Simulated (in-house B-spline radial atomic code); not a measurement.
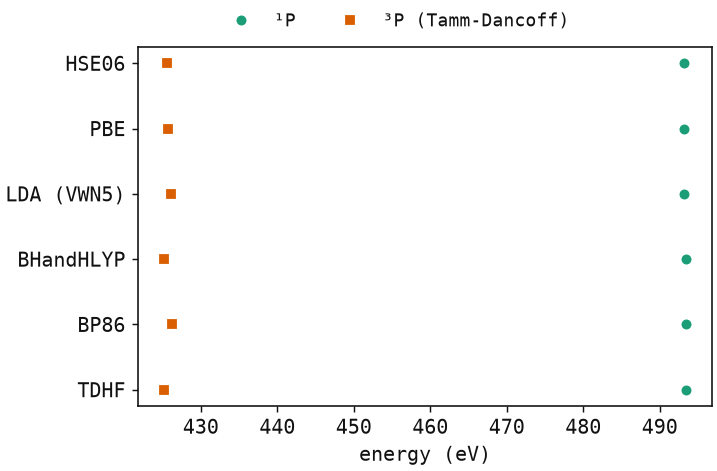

The closed-shell system Es⁶³⁺, [Ar] 3d10 4s2 4p6. All runs are linear response, scalar-relativistic (spin-free X2C), without spin-orbit coupling, computed with an in-house B-spline radial code. The plot shows the lowest ¹P (full response) and ³P (Tamm-Dancoff) excitations, 4p→4d, by BHandHLYP, BP86, HSE06, LDA (VWN5), PBE and TDHF.

> How far do the methods spread?

The ¹P energy runs from 493.1 eV (HSE06) to 493.4 eV (TDHF), the ³P energy from 425.2 eV (BHandHLYP) to 426.3 eV (BP86). The gap between the two (full singlet less Tamm-Dancoff triplet) is smallest for LDA (VWN5) (67.1 eV) and largest for TDHF (68.2 eV). Spin-orbit splitting, absent here, is large and would split and mix these terms.

Timing: 6 timed runs behind this needed 0.6 to 1.1 s of wall time each (median 0.75 s), on one thread of AMD EPYC 9R45 (Zen 5). The hosts were shared with other jobs, which can slow a run.
